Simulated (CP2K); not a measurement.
# Inner-shell spectrum of hexafluoroacetone, part 2 of 2

Wanted: line positions and strengths at the F K edge of hexafluoroacetone.

CP2K 2026.2; core excitations of hexafluoroacetone by linear-response TDDFT with core-valence separation.

So far. Step 2 (Geometry): The optimisation converged. Bond lengths (Å): O1–C2 1.206, C2–C3 1.567, C2–C7 1.564, C3–F4 1.352, C3–F5 1.364, C3–F6 1.358, C7–F8 1.364, C7–F9 1.344, C7–F10 1.351. Step 4 (GW2X correction, F K edge): Against PBEh(45%) in aug-cc-pVDZ, the leading line moves by +6.60 eV, to 691.04 eV.

### Step 5. Another functional, F K edge

Level of this step: core excitations by linear-response TDDFT with core-valence separation, all-electron GAPW, PBEh(60%) (CP2K).

Changed: functional from PBEh(45%) to PBEh(60%).

The input, run.inp:

```
&GLOBAL
  PROJECT mol
  RUN_TYPE ENERGY
  PRINT_LEVEL LOW
  PREFERRED_DIAG_LIBRARY SCALAPACK
&END GLOBAL
&FORCE_EVAL
  &DFT
    BASIS_SET_FILE_NAME EMSL_BASIS_SETS
    POTENTIAL_FILE_NAME POTENTIAL
    AUTO_BASIS RI_XAS MEDIUM
    CHARGE 0
    &MGRID
      CUTOFF 300
      REL_CUTOFF 50
      NGRIDS 5
    &END MGRID
    &QS
      METHOD GAPW
    &END QS
    &POISSON
      PERIODIC NONE
      PSOLVER WAVELET
    &END POISSON
    &SCF
      SCF_GUESS ATOMIC
      EPS_SCF 1.0E-07
      MAX_SCF 60
    &END SCF
    &XC
      &XC_FUNCTIONAL
        &HYB_GGA_XC_PBEH
          _BETA 0.60
        &END HYB_GGA_XC_PBEH
      &END XC_FUNCTIONAL
      &HF
        FRACTION 0.6
        &MEMORY
          MAX_MEMORY 6000
        &END MEMORY
      &END HF
    &END XC
    &XAS_TDP
      &DONOR_STATES
        DEFINE_EXCITED BY_INDEX
        ATOM_LIST 4
        STATE_TYPES 1s
        N_SEARCH 10
        LOCALIZE
      &END DONOR_STATES
      TAMM_DANCOFF T
      N_EXCITED 30
      GRID F 150 200
      &KERNEL
        RI_REGION 3
        &XC_FUNCTIONAL
          &HYB_GGA_XC_PBEH
            _BETA 0.60
          &END HYB_GGA_XC_PBEH
        &END XC_FUNCTIONAL
        &EXACT_EXCHANGE
          FRACTION 0.6
        &END EXACT_EXCHANGE
      &END KERNEL
    &END XAS_TDP
    &LOCALIZE
    &END LOCALIZE
  &END DFT
  &SUBSYS
    &CELL
      ABC 13 13 13
      PERIODIC NONE
    &END CELL
    &TOPOLOGY
      &CENTER_COORDINATES
      &END CENTER_COORDINATES
    &END TOPOLOGY
    &COORD
      O     0.169948   -0.388405    1.884399
      C     0.056528   -0.147279    0.707754
      C     1.292815    0.148739   -0.207941
      F     2.380925    0.396297    0.555885
      F     1.514233   -0.925001   -1.019368
      F     1.065836    1.211524   -1.022993
      C    -1.316871   -0.096240   -0.039715
      F    -1.606350    1.208611   -0.309563
      F    -2.313200   -0.654834    0.669073
      F    -1.243863   -0.753411   -1.217531
    &END COORD
    &KIND O
      BASIS_SET aug-cc-pVDZ
      POTENTIAL ALL
    &END KIND
    &KIND C
      BASIS_SET aug-cc-pVDZ
      POTENTIAL ALL
    &END KIND
    &KIND F
      BASIS_SET aug-cc-pVDZ
      POTENTIAL ALL
    &END KIND
  &END SUBSYS
&END FORCE_EVAL
```

Run with:

```sh
> OMP_NUM_THREADS=2 cp2k.psmp -i run.inp -o run.out
```

Numbers of over 12 decimals in the logs are rounded to 6 here.

Log:

```text
 [... SCF ...]
 Total energy:                                              -787.930488
 [...]
  # Start of calculations for donor state of type 1s for atom   4 of kind F
    The following localized MO(s) have been associated with the donor state(s)
    based on the overlap with the components of a minimal STO basis:
                                             Spin   MO index     overlap(sum)
                                                1          4          0.99779
    The next best overlap for spin 1 is 0.00000 for MO with index    1
    Mulliken population analysis retricted to the associated MO(s) yields:
                                                  Spin  MO index     charge
                                                     1         4      0.998
    Calculations done:
    First singlet XAS excitation energy (eV):                690.585175
  !===========================================================================!
  !     End of TDDFPT driven X-rays absorption spectroscopy calculations      !
  !===========================================================================!
 ENERGY| Total FORCE_EVAL ( QS ) energy [hartree]           -787.930488
```

Elapsed: 88 s, on 2 threads of Arm Neoverse V1, shared host; peak memory 2.4 GiB.

For F4 the rule picks another line of the list in the two runs, so no shift is given.

### Step 6. Another basis, F K edge

Changed: basis from aug-cc-pVDZ to aug-pc-1.

The input, run.inp:

```
&GLOBAL
  PROJECT mol
  RUN_TYPE ENERGY
  PRINT_LEVEL LOW
  PREFERRED_DIAG_LIBRARY SCALAPACK
&END GLOBAL
&FORCE_EVAL
  &DFT
    BASIS_SET_FILE_NAME EMSL_BASIS_SETS
    POTENTIAL_FILE_NAME POTENTIAL
    AUTO_BASIS RI_XAS MEDIUM
    CHARGE 0
    &MGRID
      CUTOFF 300
      REL_CUTOFF 50
      NGRIDS 5
    &END MGRID
    &QS
      METHOD GAPW
    &END QS
    &POISSON
      PERIODIC NONE
      PSOLVER WAVELET
    &END POISSON
    &SCF
      SCF_GUESS ATOMIC
      EPS_SCF 1.0E-07
      MAX_SCF 60
    &END SCF
    &XC
      &XC_FUNCTIONAL
        &HYB_GGA_XC_PBEH
          _BETA 0.45
        &END HYB_GGA_XC_PBEH
      &END XC_FUNCTIONAL
      &HF
        FRACTION 0.45
        &MEMORY
          MAX_MEMORY 6000
        &END MEMORY
      &END HF
    &END XC
    &XAS_TDP
      &DONOR_STATES
        DEFINE_EXCITED BY_INDEX
        ATOM_LIST 4
        STATE_TYPES 1s
        N_SEARCH 10
        LOCALIZE
      &END DONOR_STATES
      TAMM_DANCOFF T
      N_EXCITED 30
      GRID F 150 200
      &KERNEL
        RI_REGION 3
        &XC_FUNCTIONAL
          &HYB_GGA_XC_PBEH
            _BETA 0.45
          &END HYB_GGA_XC_PBEH
        &END XC_FUNCTIONAL
        &EXACT_EXCHANGE
          FRACTION 0.45
        &END EXACT_EXCHANGE
      &END KERNEL
    &END XAS_TDP
    &LOCALIZE
    &END LOCALIZE
  &END DFT
  &SUBSYS
    &CELL
      ABC 13 13 13
      PERIODIC NONE
    &END CELL
    &TOPOLOGY
      &CENTER_COORDINATES
      &END CENTER_COORDINATES
    &END TOPOLOGY
    &COORD
      O     0.169948   -0.388405    1.884399
      C     0.056528   -0.147279    0.707754
      C     1.292815    0.148739   -0.207941
      F     2.380925    0.396297    0.555885
      F     1.514233   -0.925001   -1.019368
      F     1.065836    1.211524   -1.022993
      C    -1.316871   -0.096240   -0.039715
      F    -1.606350    1.208611   -0.309563
      F    -2.313200   -0.654834    0.669073
      F    -1.243863   -0.753411   -1.217531
    &END COORD
    &KIND O
      BASIS_SET aug-pc-1
      POTENTIAL ALL
    &END KIND
    &KIND C
      BASIS_SET aug-pc-1
      POTENTIAL ALL
    &END KIND
    &KIND F
      BASIS_SET aug-pc-1
      POTENTIAL ALL
    &END KIND
  &END SUBSYS
&END FORCE_EVAL
```

Log:

```text
 [... SCF ...]
 Total energy:                                              -787.691030
 [...]
  # Start of calculations for donor state of type 1s for atom   4 of kind F
    The following localized MO(s) have been associated with the donor state(s)
    based on the overlap with the components of a minimal STO basis:
                                             Spin   MO index     overlap(sum)
                                                1          4          0.99741
    The next best overlap for spin 1 is 0.00000 for MO with index    1
    Mulliken population analysis retricted to the associated MO(s) yields:
                                                  Spin  MO index     charge
                                                     1         4      0.998
    Calculations done:
    First singlet XAS excitation energy (eV):                682.147909
  !===========================================================================!
  !     End of TDDFPT driven X-rays absorption spectroscopy calculations      !
  !===========================================================================!
 ENERGY| Total FORCE_EVAL ( QS ) energy [hartree]           -787.691030
```

The job ended after 84 s (2 threads; peak memory 2.5 GiB; 2.6 min of CPU time).

Against PBEh(45%) in aug-cc-pVDZ, the leading line moves by -0.77 eV, to 683.67 eV. The next line of F4 over the strength cut lies 1.86 eV higher, against 1.93.

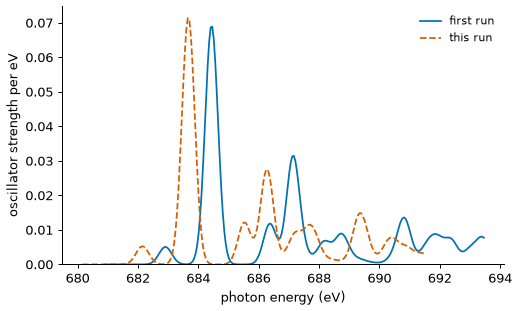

This run beside the first.

### Step 7. The F K edge level by level

```
           level  exact exchange (%)  F4 (eV)
       PBEh(45%)                  45  684.44*
       PBEh(60%)                  60   690.59
PBEh(45%) + GW2X                  45  691.04*
```

Leading lines; a star marks one with a weaker line over the strength cut below it.

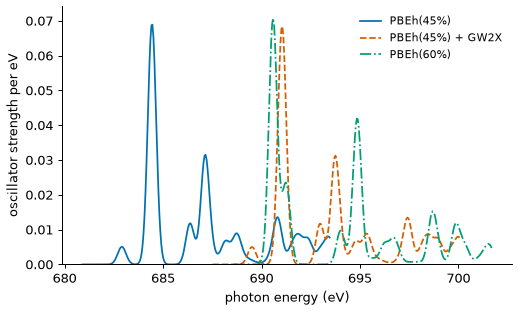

The spectrum at each level.

### Step 8. Results

```json
{
  "F 1s ionisation energy, PBEh(45%) + GW2X": "F4 694.53 eV",
  "F K edge, leading lines, PBEh(45%) + GW2X": "F4 691.04 eV"
}
```

Lines are vertical, at one geometry, with no vibrational structure. GW2X ionisation energies and lines can be off by 1 to 2 eV either way, and a good line position may hide errors that cancel. Atoms with the same bonds but other surroundings in this conformer are left out. These values hold no scalar relativity, about 0.7 eV for F 1s. Rydberg lines, and the discretised continuum above threshold, depend on the basis and the box.

[Banner, clock and machine lines of the logs are left out without a mark of their own.]

[Logs are printed without paths, hosts, clocks, repeated set-up lines and the standing remarks that a program may print on its own settings, such as how far it seeks lower states.]

[Hosts, paths, dates, database ids (printed as entryN), source tags and the programs' standing remarks are cut or masked in the printed files.]
